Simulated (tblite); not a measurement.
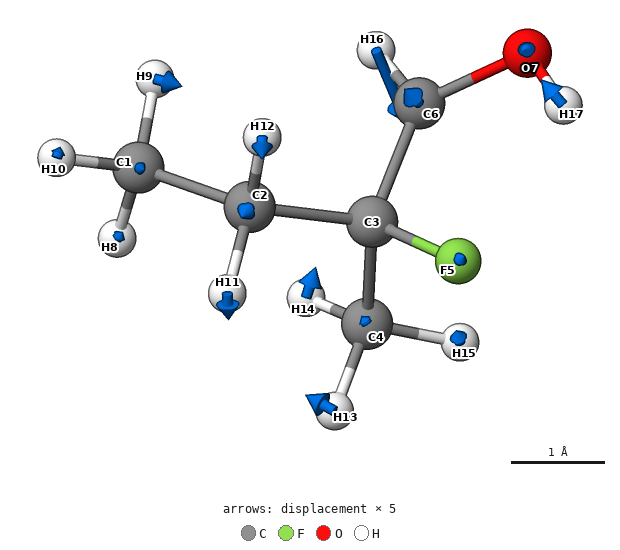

This is a relaxation of C$_{5}$H$_{10}$FO (multiplicity 2). The starting structure is drawn; blue arrows show the displacements, magnified 5 times. The two geometries are superimposed by the best rigid fit.

A ball-and-stick model, seen at a tilt.

Level of theory: GFN2-xTB geometry optimisation, gas phase (tblite). 

### What did the optimiser do to the structure, and how much energy did it gain?

The atom that moves furthest after the best rigid fit is H16 (0.21 Å). Largest moves by element: H 0.21 Å, C 0.06 Å, O 0.04 Å, F 0.03 Å. Among the contacts that change: C3–F5 1.385 → 1.408 Å, C2–C3 1.519 → 1.542 Å, C2–H12 1.112 → 1.092 Å, O7–H17 0.983 → 0.968 Å. Among the angles between lasting bonds that change: C3–C6–H16 126.4° → 121.2°, H11–C2–H12 104.6° → 107.8°, H13–C4–H15 106.5° → 108.9°. After 49 geometry steps the energy has fallen by 0.071 eV.

Timing: the GFN2-xTB geometry optimisation behind this (17 atoms in its input) took 0.25 s on one thread of Arm Neoverse V1, with a peak memory of 0.18 GiB. The host was shared with other jobs, which can slow a run.
